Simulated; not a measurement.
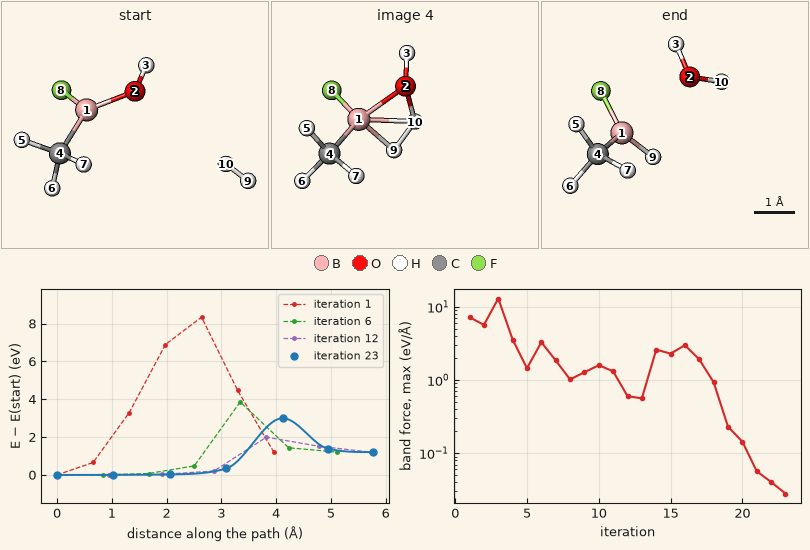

A search for the minimum-energy path of CH$_{6}$BFO, made up at the start of CH$_{4}$BFO and H2 by the nudged elastic band. Images are numbered from 0 (start) to 6 (end). The plot follows the band through its iterations. The picture is a ball-and-stick view, seen at a tilt.

All numbers below come from RHF/6-31G* in the program. Set-up: 5 movable images; climbing image; force threshold 0.03 eV/Å; iteration limit 60; starting path by straight interpolation.

Q: Did the band converge, and can the barrier be trusted?

A: The run is converged, with reservations. The band converged in 23 iterations. The largest component of the band force went from 7.2 to 0.028 eV/Å. The climbing image converged on the top of the path. Its curvatures weren't checked. The straight starting path can push atoms close together and costs iterations. The first iteration put the highest image at 8.34 eV. Forward barrier 3.00 eV, backward barrier 1.79 eV, with image 4 at the top; the reaction energy is +1.20 eV.

Limits of the set-up: the start holds two separate molecules, 3.0 Å apart at their closest, whose relative position is a soft coordinate and is computed without a dispersion correction; Hartree-Fock leaves out electron correlation.

Time and hardware: the run behind this (10 atoms in its input) needed 1.9 min (wall time) on one thread of Arm Neoverse V1, with a peak memory of 0.12 GiB. The command was `dft run input.yaml --threads 1 --pin off --max-ram 2048MiB --backend cpu --events-out ev --progress --plain --runs-dir out`. The host was shared with other jobs. The program was a development build.
